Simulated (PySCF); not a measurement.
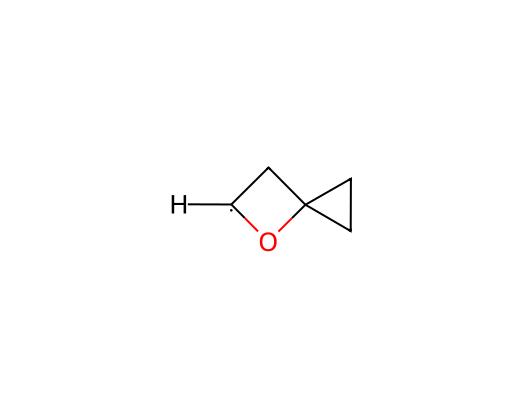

Charge 0, doublet. The computed structure is the end point of a GFN2-xTB optimisation. No frequency run is at hand to confirm it as a minimum. Level of theory: UKS B3LYP, pcH-1 on C H O, non-relativistic (PySCF 2.14.0).

Q: Estimate the isotropic g value.

A: 2.00345.

Q: Give the ⟨S²⟩ of the determinant at this level.

A: 0.753.

Cost: the PySCF run behind this (13 atoms in its input) needed 37 s of wall time on one thread of Arm Neoverse V1, with a peak memory of 0.8 GiB. The host was shared with other jobs, which can slow a run.
